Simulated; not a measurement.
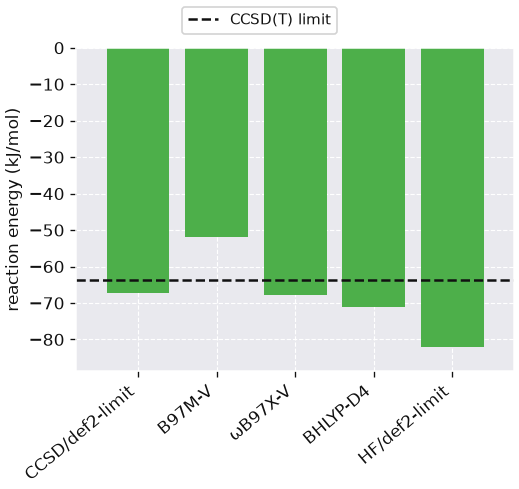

Electronic reaction energy of AlSi₂H₄F (F[SiH]1[AlH][SiH2]1) + C₃H₉AlO (C[CH2][Al]([CH3])[OH]) → CH₇AlSi₂ (C[SiH]1[AlH][SiH2]1) + C₂H₆AlFO (C[CH2][Al]([OH])[F]) (SMILES in brackets) at several levels (functionals in def2-TZVPP unless a basis is named), isolated molecules at PBE0-D4 triple-zeta geometries, minima by their frequencies, no zero-point or thermal terms. The line is frozen-core CCSD(T) at the basis limit (MP2 extrapolated from triple and quadruple zeta, plus CCSD(T) less MP2 in a smaller set).

What range do the values span, the line included?

Answer. From −82.1 kJ/mol (HF/def2-limit) to −52.0 kJ/mol (B97M-V).

Give the values.

Answer.
```tsv
level	kJ/mol	less CCSD(T) limit
CCSD/def2-limit	−67.3	−3.6
B97M-V	−52.0	11.7
ωB97X-V	−67.8	−4.2
BHLYP-D4	−71.0	−7.3
HF/def2-limit	−82.1	−18.5
CCSD(T) limit	−63.7	0.0
```

Caveats: one conformer of each flexible molecule.
